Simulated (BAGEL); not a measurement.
**BNH6O (SMILES [NH3+][BH2-]O): HF/cc-pVDZ (density fitting with qzvpp-jkfit)**

Aim: the energy change on altering one bond length of BNH6O at HF/cc-pVDZ (density fitting with qzvpp-jkfit), from 2 runs. 

The calculation is run with BAGEL 1.2.2.

3 further runs of the same task are left out: 3 that didn't finish.

### 1 Starting point

BNH6O has 9 atoms, charge 0, and is taken as a singlet. As SMILES, `[NH3+][BH2-]O`. The coordinates come from a GFN2-xTB relaxation. This is one conformer, not always the lowest.

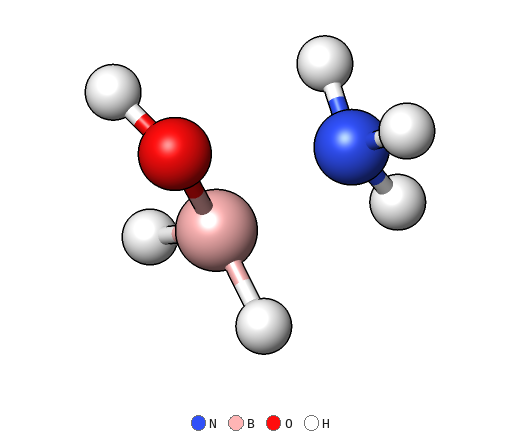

The structure, seen from a chosen angle (nitrogen blue, boron pink, oxygen red, hydrogen white).

### 2 A single-point energy at HF/cc-pVDZ (density fitting with qzvpp-jkfit)

Contents of calc.json:

```json
{ "bagel" : [

{
  "title" : "molecule",
  "basis" : "cc-pvdz.json",
  "df_basis" : "qzvpp-jkfit",
  "angstrom" : "true",
  "geometry" : [
    { "atom" : "N", "xyz" : [   -0.594820,    0.588420,   -0.642590 ] },
    { "atom" : "B", "xyz" : [    0.419800,   -0.664420,    0.134950 ] },
    { "atom" : "O", "xyz" : [    1.082380,    0.030930,    1.163530 ] },
    { "atom" : "H", "xyz" : [   -0.993350,    0.223030,   -1.497480 ] },
    { "atom" : "H", "xyz" : [    0.043730,    1.349630,   -0.837240 ] },
    { "atom" : "H", "xyz" : [   -1.321570,    0.896120,   -0.008140 ] },
    { "atom" : "H", "xyz" : [    1.148200,   -0.953250,   -0.755160 ] },
    { "atom" : "H", "xyz" : [   -0.393550,   -1.480850,    0.449290 ] },
    { "atom" : "H", "xyz" : [    0.609180,    0.010380,    1.992840 ] }
  ]
},
{
  "title" : "hf"
},
{
  "title" : "print",
  "file" : "orbitals.molden",
  "orbitals" : "true"
}

]}
```

The basis set cc-pVDZ is read from a file made from the Basis Set Exchange's data (not shown).

Launch:

```console
$ BAGEL_NUM_THREADS=1 BAGEL calc.json > calc.out
```

Output:

```text
* using 1 threads per process

  ===============================================================
  ===============================================================

  *** Geometry ***

  { "atom" : "N", "xyz" : [     -1.124047,      1.111953,     -1.214319 ] },
  { "atom" : "B", "xyz" : [      0.793307,     -1.255572,      0.255019 ] },
  { "atom" : "O", "xyz" : [      2.045402,      0.058449,      2.198753 ] },
  { "atom" : "H", "xyz" : [     -1.877159,      0.421466,     -2.829827 ] },
  { "atom" : "H", "xyz" : [      0.082638,      2.550431,     -1.582154 ] },
  { "atom" : "H", "xyz" : [     -2.497405,      1.693421,     -0.015382 ] },
  { "atom" : "H", "xyz" : [      2.169784,     -1.801381,     -1.427046 ] },
  { "atom" : "H", "xyz" : [     -0.743702,     -2.798401,      0.849035 ] },
  { "atom" : "H", "xyz" : [      1.151183,      0.019615,      3.765922 ] },

  Number of auxiliary basis functions:      337

  Since a DF basis is specified, we compute 2- and 3-index integrals:
    o Being stored without compression. Storage requirement is 0.014 GB

  Number of basis functions:       72
  Number of electrons      :       26

    * METHOD: MOLECULE                             0.11

  *** RHF ***

  === Nuclear Repulsion ===
    77.6512448939

      * DIIS with orbital gradients will be used.

  === RHF iteration (cc-pvdz.json) ===
      0       -157.26913997          0.02281759           0.02
      1       -157.46068942          0.01354753           0.02
      2       -157.53487742          0.00184459           0.02
      3       -157.53655442          0.00061945           0.02
      4       -157.53670837          0.00013811           0.02
      5       -157.53671887          0.00003661           0.02
      6       -157.53671962          0.00001144           0.02
      7       -157.53671976          0.00000244           0.02
      8       -157.53671977          0.00000056           0.02
      9       -157.53671977          0.00000013           0.02
     10       -157.53671977          0.00000004           0.02
     11       -157.53671977          0.00000002           0.02
     12       -157.53671977          0.00000000           0.02
    * SCF iteration converged.

    * Permanent dipole moment:
           (    1.496967,    -1.177020,     0.510775) a.u.

    * METHOD: HF                                   0.33

    * METHOD: PRINT                                0.01

  ===============================================================
```

It took 0.58 s on 1 thread of Arm Neoverse V1, shared host.

### 3 The distorted shape at the same level

Contents of hf.json:

```json
{ "bagel": [

{
  "title": "molecule",
  "basis": "cc-pvdz.json",
  "df_basis": "qzvpp-jkfit",
  "angstrom": true,
  "geometry": [
    { "atom": "N", "xyz": [   -0.746985,    0.776312,   -0.759200 ] },
    { "atom": "B", "xyz": [    0.419800,   -0.664420,    0.134950 ] },
    { "atom": "O", "xyz": [    1.082380,    0.030930,    1.163530 ] },
    { "atom": "H", "xyz": [   -1.145515,    0.410922,   -1.614090 ] },
    { "atom": "H", "xyz": [   -0.108435,    1.537522,   -0.953850 ] },
    { "atom": "H", "xyz": [   -1.473735,    1.084012,   -0.124750 ] },
    { "atom": "H", "xyz": [    1.148200,   -0.953250,   -0.755160 ] },
    { "atom": "H", "xyz": [   -0.393550,   -1.480850,    0.449290 ] },
    { "atom": "H", "xyz": [    0.609180,    0.010380,    1.992840 ] }
  ]
},
{
  "title": "hf"
},
{
  "title": "print",
  "file": "orbitals.molden",
  "orbitals": true
}

]}
```

The basis set cc-pVDZ is read from a file made from the Basis Set Exchange's data (not shown).

Launch:

```console
$ BAGEL_NUM_THREADS=1 BAGEL hf.json > hf.out
```

Output:

```text
* using 1 threads per process

  ===============================================================
  ===============================================================

  *** Geometry ***

  { "atom" : "N", "xyz" : [     -1.411597,      1.467017,     -1.434680 ] },
  { "atom" : "B", "xyz" : [      0.793307,     -1.255572,      0.255019 ] },
  { "atom" : "O", "xyz" : [      2.045402,      0.058449,      2.198753 ] },
  { "atom" : "H", "xyz" : [     -2.164710,      0.776530,     -3.050188 ] },
  { "atom" : "H", "xyz" : [     -0.204912,      2.905495,     -1.802515 ] },
  { "atom" : "H", "xyz" : [     -2.784956,      2.048486,     -0.235743 ] },
  { "atom" : "H", "xyz" : [      2.169784,     -1.801381,     -1.427046 ] },
  { "atom" : "H", "xyz" : [     -0.743702,     -2.798401,      0.849035 ] },
  { "atom" : "H", "xyz" : [      1.151183,      0.019615,      3.765922 ] },

  Number of auxiliary basis functions:      337

  Since a DF basis is specified, we compute 2- and 3-index integrals:
    o Being stored without compression. Storage requirement is 0.014 GB

  Number of basis functions:       72
  Number of electrons      :       26

    * METHOD: MOLECULE                             0.11

  *** RHF ***

  === Nuclear Repulsion ===
    74.1718203468

      * DIIS with orbital gradients will be used.

  === RHF iteration (cc-pvdz.json) ===
      0       -157.26871629          0.02260373           0.02
      1       -157.45514945          0.01363288           0.02
      2       -157.53082660          0.00181480           0.02
      3       -157.53244066          0.00061478           0.02
      4       -157.53259369          0.00013998           0.02
      5       -157.53260460          0.00003778           0.02
      6       -157.53260544          0.00001174           0.02
      7       -157.53260558          0.00000229           0.02
      8       -157.53260559          0.00000057           0.02
      9       -157.53260559          0.00000013           0.02
     10       -157.53260559          0.00000005           0.02
     11       -157.53260559          0.00000002           0.02
     12       -157.53260559          0.00000000           0.02
    * SCF iteration converged.

    * Permanent dipole moment:
           (    1.357541,    -1.023319,     0.386152) a.u.

    * METHOD: HF                                   0.34

    * METHOD: PRINT                                0.01

  ===============================================================
```

It took 0.58 s on 1 thread of Arm Neoverse V1, shared host.

### 4 Outcome

Level: HF/cc-pVDZ (density fitting with qzvpp-jkfit).

```
                                                         quantity          value
                                        first shape: total energy  -157.53672 Eh
                                       first shape: dipole moment         5.01 D
                                         first shape: HOMO energy      -10.94 eV
                                         first shape: LUMO energy        4.09 eV
                                       first shape: HOMO–LUMO gap       15.04 eV
                                    distorted shape: total energy  -157.53261 Eh
                                   distorted shape: dipole moment         4.43 D
                                     distorted shape: HOMO energy      -11.21 eV
                                     distorted shape: LUMO energy        4.23 eV
                                   distorted shape: HOMO–LUMO gap       15.44 eV
energy change with the N1–B2 bond stretched from 1.790 to 2.058 Å       0.112 eV
```

What this shows: With the N1–B2 bond stretched from 1.790 to 2.058 Å the energy rises by 0.11 eV (10.8 kJ/mol). The first shape isn't relaxed at this level, so the change isn't measured from a minimum.
